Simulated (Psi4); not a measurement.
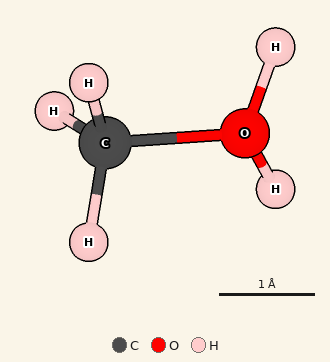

Fig. 1: The structure as given in the input (ball-and-stick view, seen at a tilt).

# CH₅O (charge +1): single-point calculation

The run: single-point calculation of CH₅O, charge +1, SMILES C[OH2+]. Method and program: MP2/pcSseg-1, RHF (Psi4 1.11).

The geometry comes from this level: PBE0-D4/def2-TZVP.

## Input file (job.py)
```python
import psi4

psi4.set_memory('1600 MB')
psi4.set_num_threads(1)
psi4.set_output_file('psi4.out', False)

mol = psi4.geometry("""
1 1
C     -0.310200    -0.443600    -0.333100
O      0.309300     0.508700     0.643200
H     -0.013400    -1.429700     0.011600
H     -1.380700    -0.292600    -0.230000
H      0.059900    -0.210100    -1.328200
H      0.058900     1.440400     0.510200
H      1.276200     0.426900     0.726300
no_reorient
no_com
""")

psi4.set_options({
    'basis': 'pcSseg-1',
    'freeze_core': True,
    'mp2_type': 'df',
    'soscf': True,
    'ints_tolerance': 1e-10,
    'e_convergence': 1e-05,
})

energy_value, wavefunction = psi4.energy('mp2', molecule=mol, return_wfn=True)
print(f'mp2 energy: {energy_value:.10f} Eh')
```

Run as:
```bash
python job.py
```

## What the program printed
```
Psi4 1.11 release

    SCF Algorithm Type (re)set to DF.

   => Loading Basis Set <=

    Name: PCSSEG-1
    Role: ORBITAL
    Keyword: BASIS

         ---------------------------------------------------------
                                   SCF
                              RHF Reference
                        1 Threads,   1525 MiB Core
         ---------------------------------------------------------

  ==> Geometry <==

    Molecular point group: c1
    Full point group: C1

    Geometry (in Angstrom), charge = 1, multiplicity = 1:

       Center              X                  Y                   Z               Mass
    ------------   -----------------  -----------------  -----------------  -----------------
         C           -0.310200000000    -0.443600000000    -0.333100000000    12.000000000000
         O            0.309300000000     0.508700000000     0.643200000000    15.994914619570
         H           -0.013400000000    -1.429700000000     0.011600000000     1.007825032230
         H           -1.380700000000    -0.292600000000    -0.230000000000     1.007825032230
         H            0.059900000000    -0.210100000000    -1.328200000000     1.007825032230
         H            0.058900000000     1.440400000000     0.510200000000     1.007825032230
         H            1.276200000000     0.426900000000     0.726300000000     1.007825032230

  Running in c1 symmetry.

  Rotational constants: A =      3.32839  B =      0.67745  C =      0.65745 [cm^-1]
  Rotational constants: A =  99782.67426  B =  20309.48121  C =  19709.89556 [MHz]
  Nuclear repulsion =   46.000043756517087

  Charge       = 1
  Multiplicity = 1
  Electrons    = 18
  Nalpha       = 9
  Nbeta        = 9

  ==> Algorithm <==

  SCF Algorithm Type is DF.
  DIIS enabled.
  MOM disabled.
  Fractional occupation disabled.
  Guess Type is SAD.
  Energy threshold   = 1.00e-05
  Density threshold  = 1.00e-08
  Integral threshold = 1.00e-10

  ==> Primary Basis <==

  Basis Set: PCSSEG-1
    Blend: PCSSEG-1
    Number of shells: 29
    Number of basis functions: 59
    Number of Cartesian functions: 61
    Spherical Harmonics?: true
    Max angular momentum: 2

   => Loading Basis Set <=

    Name: (PCSSEG-1 AUX)
    Role: JKFIT
    Keyword: DF_BASIS_SCF

  ==> Integral Setup <==

  DFHelper Memory: AOs need 0.007 GiB; user supplied 1.118 GiB.
  SCF_SUBTYPE=INCORE selected. In-core MEM_DF algorithm will be used.
  Using in-core AOs.

  ==> MemDFJK: Density-Fitted J/K Matrices <==

    J tasked:                   Yes
    K tasked:                   Yes
    wK tasked:                   No
    Memory [MiB]:              1144
    Algorithm:                 Core
    Schwarz Cutoff:           1E-10
    Mask sparsity (%):       0.0000
    Fitting Condition:        1E-10

   => Auxiliary Basis Set <=

  Basis Set: (PCSSEG-1 AUX)
    Blend: DEF2-UNIVERSAL-JKFIT
    Number of shells: 80
    Number of basis functions: 242
    Number of Cartesian functions: 282
    Spherical Harmonics?: true
    Max angular momentum: 4

  Minimum eigenvalue in the overlap matrix is 1.6786768750E-02.
  Reciprocal condition number of the overlap matrix is 3.2019120942E-03.
    Using symmetric orthogonalization.

  ==> Pre-Iterations <==

  SCF Guess: Superposition of Atomic Densities via on-the-fly atomic UHF (no occupation information).

   -------------------------
    Irrep   Nso     Nmo
   -------------------------
     A         59      59
   -------------------------
    Total      59      59
   -------------------------

  ==> Iterations <==

                           Total Energy        Delta E     RMS |[F,P]|

   @DF-RHF iter SAD:  -115.11915258702581   -1.15119e+02   0.00000e+00
   @DF-RHF iter   1:  -115.27314239149851   -1.53990e-01   4.94515e-03 ADIIS/DIIS
   @DF-RHF iter   2:  -115.32541413296634   -5.22717e-02   1.24159e-03 ADIIS/DIIS
   @DF-RHF iter   3:  -115.32900586498712   -3.59173e-03   4.69845e-04 SOSCF, nmicro=5
   @DF-RHF iter   4:  -115.32949326403586   -4.87399e-04   3.57622e-06 SOSCF, nmicro=5
   @DF-RHF iter   5:  -115.32949329135681   -2.73210e-08   4.80344e-08 SOSCF, nmicro=5
   @DF-RHF iter   6:  -115.32949329136139   -4.57590e-12   7.75952e-10 SOSCF, nmicro=conv
  Energy and wave function converged.

  ==> Post-Iterations <==

    Orbital Energies [Eh]
    ---------------------

    Doubly Occupied:

       1A    -20.943575     2A    -11.536798     3A     -1.748878
       4A     -1.226605     5A     -1.097939     6A     -0.974085
       7A     -0.921978     8A     -0.820387     9A     -0.793930

    Virtual:

      10A     -0.101811    11A     -0.027632    12A     -0.015698
      13A      0.034109    14A      0.045545    15A      0.055010
      16A      0.328711    17A      0.346552    18A      0.359313
      19A      0.489371    20A      0.511418    21A      0.603004
      22A      0.624094    23A      0.649189    24A      0.728036
      25A      0.798449    26A      0.812444    27A      0.886787
      28A      1.333939    29A      1.412702    30A      1.574319
      31A      1.647328    32A      1.814816    33A      1.863657
      34A      1.890705    35A      1.892545    36A      1.940096
      37A      2.107436    38A      2.207676    39A      2.229932
      40A      2.241469    41A      2.426252    42A      2.468721
      43A      2.528026    44A      2.712768    45A      2.781878
      46A      2.854824    47A      2.935383    48A      3.060886
      49A      3.172036    50A      3.217870    51A      3.218746
      52A      3.530363    53A      3.665423    54A      4.018556
      55A      4.511998    56A      4.530478    57A      5.826042
      58A      6.486203    59A      6.810229

    Final Occupation by Irrep:
              A
    DOCC [     9 ]
    NA   [     9 ]
    NB   [     9 ]

  @DF-RHF Final Energy:  -115.32949329136139

   => Energetics <=

    Nuclear Repulsion Energy =             46.0000437565170870
    One-Electron Energy =                -242.5307233022265621
    Two-Electron Energy =                  81.2011862543480731
    Total Energy =                       -115.3294932913613877

Computation Completed

Properties will be evaluated at   0.000000,   0.000000,   0.000000 [a0]

Properties computed using the SCF density matrix

 Multipole Moments:

 ------------------------------------------------------------------------------------
     Multipole            Electronic (a.u.)      Nuclear  (a.u.)        Total (a.u.)
 ------------------------------------------------------------------------------------

 L = 1.  Multiply by 2.5417464519 to convert [e a0] to [Debye]
 Dipole X            :         -0.6167654            1.1604808            0.5437154
 Dipole Y            :         -1.8489450            2.5377132            0.6887682
 Dipole Z            :         -5.1933820            5.3609640            0.1675820
 Magnitude           :                                                    0.8933710

 ------------------------------------------------------------------------------------

	total time  =          2 seconds =       0.03 minutes

  //>>>>>>>>>>>>>>>>>>>>>>>>>>>>>>>>>>>//
  //               DFMP2               //
  //<<<<<<<<<<<<<<<<<<<<<<<<<<<<<<<<<<<//

   => Loading Basis Set <=

    Name: (PCSSEG-1 AUX)
    Role: RIFIT
    Keyword: DF_BASIS_MP2

	 --------------------------------------------------------
	                          DF-MP2
	      2nd-Order Density-Fitted Moller-Plesset Theory
	              RMP2 Wavefunction,   1 Threads

	 --------------------------------------------------------

   => Auxiliary Basis Set <=

  Basis Set: (PCSSEG-1 AUX)
    Blend: DEF2-SVP-RI
    Number of shells: 62
    Number of basis functions: 166
    Number of Cartesian functions: 185
    Spherical Harmonics?: true
    Max angular momentum: 3

	 --------------------------------------------------------
	                 NBF =    59, NAUX =   166
	 --------------------------------------------------------
	   CLASS    FOCC     OCC    AOCC    AVIR     VIR    FVIR
	   PAIRS       2       9       7      50      50       0
	 --------------------------------------------------------

	-----------------------------------------------------------
	 ==================> DF-MP2 Energies <====================
	-----------------------------------------------------------
	 Reference Energy          =    -115.3294932913613877 [Eh]
	 Singles Energy            =      -0.0000000000000000 [Eh]
	 Same-Spin Energy          =      -0.0802253393424484 [Eh]
	 Opposite-Spin Energy      =      -0.2683790689083514 [Eh]
	 Correlation Energy        =      -0.3486044082507998 [Eh]
	 Total Energy              =    -115.6780976996121808 [Eh]
	-----------------------------------------------------------
	 ================> DF-SCS-MP2 Energies <==================
	-----------------------------------------------------------
	 SCS Same-Spin Scale       =       0.3333333333333333 [-]
	 SCS Opposite-Spin Scale   =       1.2000000000000000 [-]
	 SCS Same-Spin Energy      =      -0.0267417797808161 [Eh]
	 SCS Opposite-Spin Energy  =      -0.3220548826900216 [Eh]
	 SCS Correlation Energy    =      -0.3487966624708378 [Eh]
	 SCS Total Energy          =    -115.6782899538322198 [Eh]
	-----------------------------------------------------------

	total time  =          0 seconds =       0.00 minutes
```

## Standard output
```
mp2 energy: -115.6780976996 Eh
```

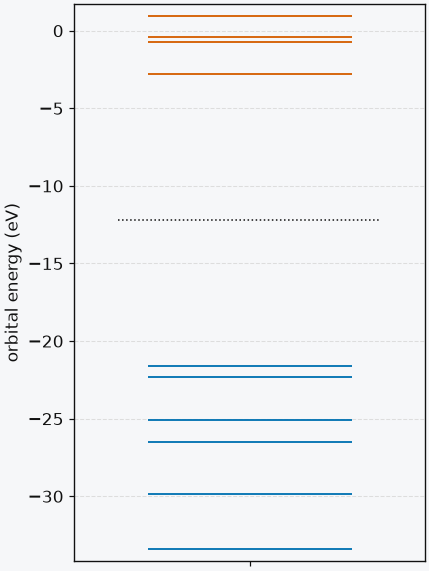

Fig. 2: Orbital energies near the frontier (SCF reference); the dotted line parts filled from empty levels, and levels within 0.02 eV of each other stand side by side. Highest filled −21.60 eV, lowest empty −2.77 eV, 18.83 eV apart.

## Summary

| quantity | value |
| --- | --- |
| outcome | converged |
| total energy | −115.678098 hartree |
| SCF energy | −115.329493 hartree |
| MP2 energy | −115.678098 hartree |
| correlation energy | −0.348604 hartree |
| basis functions | 59 |
| HOMO of the SCF reference | −21.60 eV |
| LUMO of the SCF reference | −2.77 eV |
| hardware | 1 thread of AMD EPYC (Zen 3), 24 GiB of memory available, shared host |
| wall time | 2.3 s |
| peak memory | 0.19 GiB |

## Remarks

Settings chosen away from the usual ones: soscf set to true; ints_tolerance set to 1e-10; e_convergence set to 1e-05.
